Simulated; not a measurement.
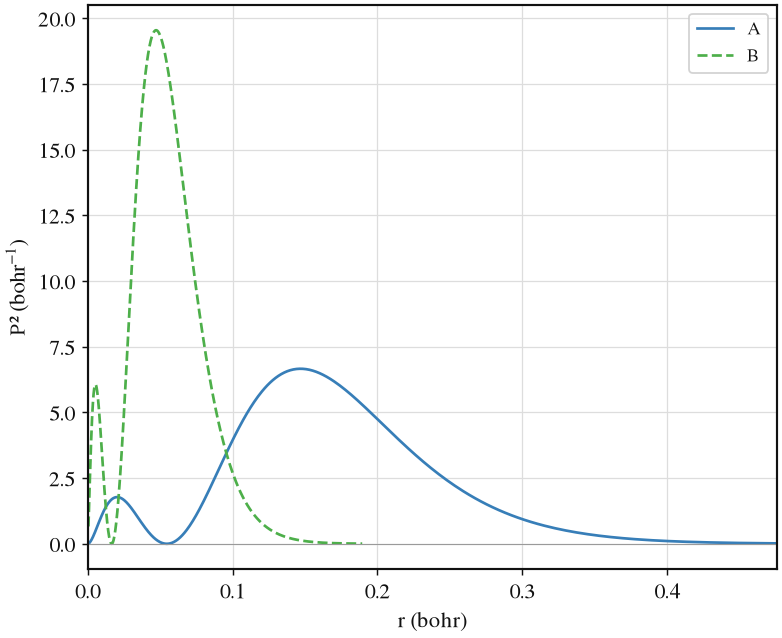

Two nuclei with the same 4 electrons, [He] 2s2, were computed: Kr³²⁺; U⁸⁸⁺. Method: scalar-relativistic Kohn-Sham, PBE, spin-polarised, spherical densities, finite nucleus; computed with the in-house radial solver.

The plot shows P² of the 2s up orbital in both runs (large components where relativistic).

Question: Which curve belongs to which run?

Answer: A is Kr³²⁺ (⟨r⟩ = 0.170 bohr, eigenvalue −3915 eV); B is U⁸⁸⁺ (⟨r⟩ = 0.0554 bohr, eigenvalue −32.31 keV). The larger nuclear charge pulls the orbital in.

Cost: of two timed runs behind this, the shorter took 0.05 s of wall time and the longer 0.06 s, on one thread (processor not recorded).
